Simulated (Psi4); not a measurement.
## CH₃ (charge +1): single-point calculation

The run: single-point calculation of CH₃, charge +1. Method and program: PBE/6-311+G**, RKS (Psi4 1.11).

The geometry is that of the parent species in another charge or spin state. The geometry comes from this level: PBE0-D4/def2-TZVP.

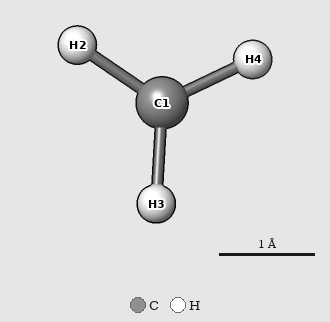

Figure 1. The input geometry (ball-and-stick view, seen at a tilt; atoms are numbered from 1 in the order of the input). Bond lengths as drawn: C–H 1.08 Å.

### The input (ch3.inp)
```
memory 1600 MB

molecule {
  1 1
  C      0.000000     0.000000     0.000000
  H      0.091200     0.901900     0.587200
  H     -0.883200    -0.167600    -0.598700
  H      0.792000    -0.734300     0.011400
  symmetry c1
}

set puream true
set scf_type pk
set dft_radial_points 99
set dft_spherical_points 590

energy_value, wavefunction = energy('pbe/6-311+G**', return_wfn=True)
```

Command:
```bash
psi4 ch3.inp ch3.out -n 1
```

### What the program printed
```
Psi4 1.11 release

   => Loading Basis Set <=

    Name: 6-311+G**
    Role: ORBITAL
    Keyword: BASIS

         ---------------------------------------------------------
                                   SCF
                              RKS Reference
                        1 Threads,   1525 MiB Core
         ---------------------------------------------------------

  ==> Geometry <==

    Molecular point group: c1
    Full point group: C1

    Geometry (in Angstrom), charge = 1, multiplicity = 1:

       Center              X                  Y                   Z               Mass
    ------------   -----------------  -----------------  -----------------  -----------------
         C            0.000000000000    -0.000000000000     0.000006708335    12.000000000000
         H            0.091200000000     0.901900000000     0.587206708335     1.007825032230
         H           -0.883200000000    -0.167600000000    -0.598693291665     1.007825032230
         H            0.792000000000    -0.734300000000     0.011406708335     1.007825032230

  Running in c1 symmetry.

  Rotational constants: A =      9.55923  B =      9.55864  C =      4.77947 [cm^-1]
  Rotational constants: A = 286578.47587  B = 286560.72231  C = 143284.79954 [MHz]
  Nuclear repulsion =    9.667585378401819

  Charge       = 1
  Multiplicity = 1
  Electrons    = 8
  Nalpha       = 4
  Nbeta        = 4

  ==> Algorithm <==

  SCF Algorithm Type is PK.
  DIIS enabled.
  MOM disabled.
  Fractional occupation disabled.
  Guess Type is SAD.
  Energy threshold   = 1.00e-06
  Density threshold  = 1.00e-06
  Integral threshold = 1.00e-12

  ==> Primary Basis <==

  Basis Set: 6-311+G**
    Blend: 6-311+G**
    Number of shells: 22
    Number of basis functions: 40
    Number of Cartesian functions: 41
    Spherical Harmonics?: true
    Max angular momentum: 2

  ==> DFT Potential <==

   => LibXC <=

    Version 7.1.2

   => Composite Functional: PBE <=

    PBE GGA Exchange-Correlation Functional

    Deriv               =              1
    GGA                 =           TRUE
    Meta                =          FALSE

    Exchange Hybrid     =          FALSE
    MP2 Hybrid          =          FALSE

   => Exchange Functionals <=

    1.0000     XC_GGA_X_PBE

   => Correlation Functionals <=

    1.0000     XC_GGA_C_PBE

   => LibXC Density Thresholds  <==

    XC_GGA_C_PBE:  1.00E-12
    XC_GGA_X_PBE:  1.00E-15

   => Molecular Quadrature <=

    Radial Scheme          =       TREUTLER
    Pruning Scheme         =           NONE
    Nuclear Scheme         =       TREUTLER

    Blocking Scheme        =         OCTREE
    BS radius alpha        =              1
    Pruning alpha          =              1
    Radial Points          =             99
    Spherical Points       =            590
    Total Points           =         227223
    Total Blocks           =           1699
    Max Points             =            256
    Max Functions          =             40
    Weights Tolerance      =       1.00E-15

  ==> Integral Setup <==

  Using in-core PK algorithm.
   Calculation information:
      Number of atoms:                   4
      Number of AO shells:              22
      Number of primitives:             37
      Number of atomic orbitals:        41
      Number of basis functions:        40

      Integral cutoff                 1.00e-12
      Number of threads:                 1

  Performing in-core PK
  Using 673220 doubles for integral storage.
  We computed 32131 shell quartets total.
  Whereas there are 32131 unique shell quartets.

  ==> DiskJK: Disk-Based J/K Matrices <==

    J tasked:                  Yes
    K tasked:                   No
    wK tasked:                  No
    Memory [MiB]:              881
    Schwarz Cutoff:          1E-12

  Cached 100.0% of DFT collocation blocks in 0.257 [GiB].

  Minimum eigenvalue in the overlap matrix is 1.6898410857E-02.
  Reciprocal condition number of the overlap matrix is 2.9659966961E-03.
    Using symmetric orthogonalization.

  ==> Pre-Iterations <==

  SCF Guess: Superposition of Atomic Densities via on-the-fly atomic UHF (no occupation information).

   -------------------------
    Irrep   Nso     Nmo
   -------------------------
     A         40      40
   -------------------------
    Total      40      40
   -------------------------

  ==> Iterations <==

                        Total Energy        Delta E     RMS |[F,P]|

   @RKS iter SAD:   -39.31576526948876   -3.93158e+01   0.00000e+00
   @RKS iter   1:   -39.38584352608027   -7.00783e-02   6.22053e-03 DIIS/ADIIS
   @RKS iter   2:   -39.38789299497913   -2.04947e-03   5.82736e-03 DIIS/ADIIS
   @RKS iter   3:   -39.41684980356022   -2.89568e-02   2.82284e-04 DIIS/ADIIS
   @RKS iter   4:   -39.41691743982533   -6.76363e-05   1.04954e-05 DIIS
   @RKS iter   5:   -39.41691755387883   -1.14053e-07   8.94707e-07 DIIS
  Energy and wave function converged.

  ==> Post-Iterations <==

   Electrons on quadrature grid:
      Ntotal   =    7.9999999956 ; deviation = -4.425e-09

    Orbital Energies [Eh]
    ---------------------

    Doubly Occupied:

       1A    -10.343037     2A     -0.987068     3A     -0.738966
       4A     -0.738956

    Virtual:

       5A     -0.533857     6A     -0.219113     7A     -0.157148
       8A     -0.157142     9A     -0.117191    10A     -0.117184
      11A     -0.115385    12A     -0.092852    13A      0.138858
      14A      0.138859    15A      0.169085    16A      0.230865
      17A      0.265812    18A      0.265825    19A      0.374635
      20A      0.626670    21A      0.626679    22A      1.003415
      23A      1.030111    24A      1.030134    25A      1.117135
      26A      1.263076    27A      1.537061    28A      1.537099
      29A      1.545469    30A      1.545494    31A      1.993260
      32A      2.038002    33A      2.038016    34A      2.214326
      35A      2.214338    36A      2.273370    37A      2.325157
      38A      3.270640    39A      3.270663    40A     23.215072

    Final Occupation by Irrep:
              A
    DOCC [     4 ]
    NA   [     4 ]
    NB   [     4 ]

  @RKS Final Energy:   -39.41691755387883

   => Energetics <=

    Nuclear Repulsion Energy =              9.6675853784018191
    One-Electron Energy =                 -68.1668494637326603
    Two-Electron Energy =                  25.1977879976171479
    DFT Exchange-Correlation Energy =      -6.1154414661651293
    Empirical Dispersion Energy =           0.0000000000000000
    VV10 Nonlocal Energy =                  0.0000000000000000
    Total Energy =                        -39.4169175538788252

Computation Completed

Properties will be evaluated at   0.000000,   0.000000,   0.000000 [a0]

Properties computed using the SCF density matrix

 Multipole Moments:

 ------------------------------------------------------------------------------------
     Multipole            Electronic (a.u.)      Nuclear  (a.u.)        Total (a.u.)
 ------------------------------------------------------------------------------------

 L = 1.  Multiply by 2.5417464519 to convert [e a0] to [Debye]
 Dipole X            :         -0.0000039            0.0000000           -0.0000039
 Dipole Y            :         -0.0000070            0.0000000           -0.0000070
 Dipole Z            :          0.0000606           -0.0000749           -0.0000143
 Magnitude           :                                                    0.0000164

 ------------------------------------------------------------------------------------

	total time  =          2 seconds =       0.03 minutes

    Psi4 run time: 0:00:02.52
```

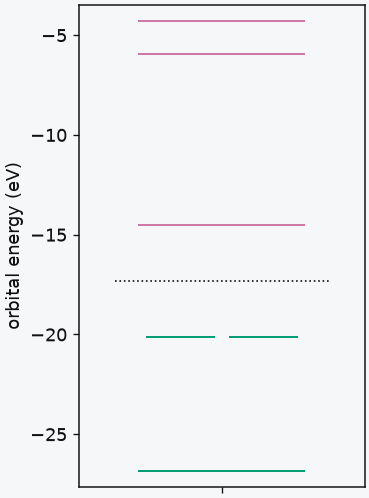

Figure 2. Orbital energies near the frontier; the dotted line parts filled from empty levels, and levels within 0.02 eV of each other stand side by side. Highest filled −20.11 eV, lowest empty −14.53 eV, 5.58 eV apart.

### Results in brief

- outcome: converged
- total energy: −39.416918 hartree
- basis functions: 40
- HOMO: −20.11 eV
- LUMO: −14.53 eV
- hardware: 1 thread of Intel Xeon (Sapphire Rapids), 64 GiB of memory available, shared host
- wall time: 3.6 s
- peak memory: 0.48 GiB
